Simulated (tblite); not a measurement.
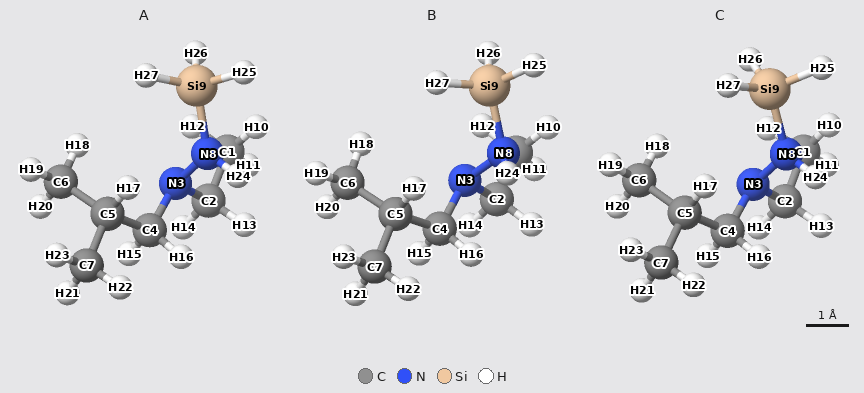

3 geometries from one relaxation of C6H18N2Si, in shuffled order. The picture is a ball-and-stick view, seen from a free direction.

All numbers below come from GFN2-xTB geometry optimisation, gas phase in tblite. 

### Order the frames from highest to lowest energy.

B, A, C. They are steps 0, 29, 140, at +40.6 kJ/mol, +1.92 kJ/mol relative to the last. The energy falls by 40.6 kJ/mol in 140 geometry steps. The largest moves after the best rigid fit, 0.70 Å, are those of H24 and H26. By element the largest moves are H 0.70 Å, Si 0.24 Å, C 0.15 Å, N 0.14 Å. Some distances before and after: N3–N8 1.482 → 1.406 Å, Si9–H26 1.492 → 1.460 Å, N3–C4 1.485 → 1.455 Å, C2–H13 1.082 → 1.106 Å. Bond angles that change, for instance: Si9–N8–H24 108.3° → 121.9°, N3–N8–Si9 115.4° → 122.8°, N8–Si9–H27 108.6° → 115.9°. The run took 1.4 s on 1 thread of Arm Neoverse V1 (shared host).
